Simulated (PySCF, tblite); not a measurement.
**C₃H₁₁NO₂Si₂: geometry, infrared bands and NMR shifts**

What infrared bands and NMR shifts should C₃H₁₁NO₂Si₂ (`C=CCO[Si@H](N)O[SiH3]`) show?

The runs use tblite 0.8.0 and PySCF 2.14.0, with density-fitted response routines of our own; the level of theory stands in each step. All values are computed, except where a source is named. Atoms count from 0, in the outputs and in this text.

## 1. The starting structure

19 atoms, charge 0, multiplicity 1; geometry from: force field or distance geometry start.

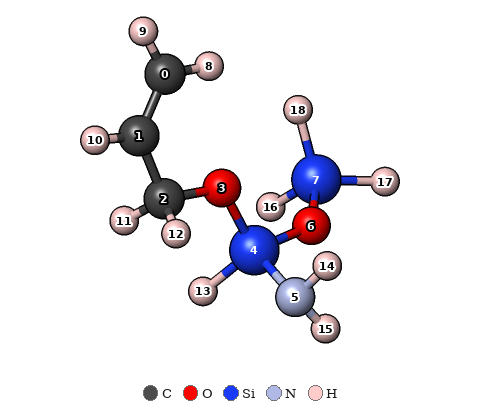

As it starts; carbon dark grey, oxygen red, silicon blue, nitrogen light blue, hydrogen pink, atoms numbered.

## 2. Geometry optimisation with GFN2-xTB

Job settings and geometry (Å):

```
{"job": {"kind": "relax", "xc": "GFN2-xTB", "basis": "xTB"}, "charge": 0, "multiplicity": 1}
C      2.987500    -0.927900    -0.480000
C      2.232500    -0.646600    -1.571400
C      0.839000    -0.120400    -1.574500
O      0.355500     0.093400    -0.263100
Si    -1.208700     0.555700    -0.036600
N     -1.257100     2.198700    -0.425700
O     -1.659400     0.483100     1.526200
Si    -1.879700    -0.676700     2.688300
H      2.601800    -0.774800     0.526900
H      3.985300    -1.308800    -0.573100
H      2.673300    -0.824800    -2.543800
H      0.194300    -0.844300    -2.107000
H      0.823800     0.831900    -2.121900
H     -2.135500    -0.171600    -0.925000
H     -0.539400     2.658500     0.142500
H     -2.137400     2.570200    -0.070300
H     -2.865800    -1.678600     2.200200
H     -2.417200    -0.055900     3.917300
H     -0.602600    -1.352000     2.999700
```

Launch:

```bash
OMP_NUM_THREADS=1 python probes_run.py task.json out
```

One launch serves the whole session: the jobs run in the order shown.

**Question.** This job is followed by: GFN2-xTB harmonic vibrations, gas phase; GIAO PBE0/pcSseg-1 NMR shielding, non-relativistic, gas phase. What will the session give for the following? strongest single infrared mode (GFN2-xTB); zero-point energy (GFN2-xTB); 13C shifts against TMS (PBE0/pcSseg-1); 1H shifts against TMS (PBE0/pcSseg-1, means over atoms taken as alike); 17O shifts against H2O (PBE0/pcSseg-1); 29Si shifts against TMS (PBE0/pcSseg-1); 15N shifts against NH3 (PBE0/pcSseg-1); surface potential, least and greatest.

The runs gave:

| quantity | value |
| --- | --- |
| strongest single infrared mode (GFN2-xTB) | 1109 cm⁻¹, 750 km/mol |
| zero-point energy (GFN2-xTB) | 85.2 kcal/mol |
| 13C shifts against TMS (PBE0/pcSseg-1) | 149.0, 117.9, 66.3 ppm |
| 1H shifts against TMS (PBE0/pcSseg-1, means over atoms taken as alike) | 6.31, 5.94, 5.58, 5.22, 4.70, 4.58, 4.53, 0.79 ppm |
| 17O shifts against H2O (PBE0/pcSseg-1) | 56.3, 34.7 ppm |
| 29Si shifts against TMS (PBE0/pcSseg-1) | -49.0, -55.3 ppm |
| 15N shifts against NH3 (PBE0/pcSseg-1) | 32.0 ppm |
| surface potential, least and greatest | -1.21 V and 1.40 V |

**Reading.** The optimisation took 230 steps and gained 0.483 eV; among the close pairs (by a distance rule), O6–Si7 changed most, from 1.657 to 1.613 Å. The lowest mode is imaginary (31i cm⁻¹), so the xTB geometry is not a minimum. The strongest single mode, at 1109 cm⁻¹, moves mainly O6. Unscaled tight-binding wavenumbers are off by several per cent, some by more. Its intensities can rank the bands wrongly. The most deshielded carbon is C1 (alkene CH), at 149.0 ppm: the olefinic region. The most deshielded hydrogen is H10 (hydrogen on an alkene CH), at 6.31 ppm: a vinylic proton, deshielded by the sp2 carbon and the C=C anisotropy.

Wall time with 19 atoms in the input: PBE0/pcSseg-1 NMR shielding in PySCF, 83 s, on one thread of Arm Neoverse N1. Time covers all that its run computed. The hosts were shared with other jobs.
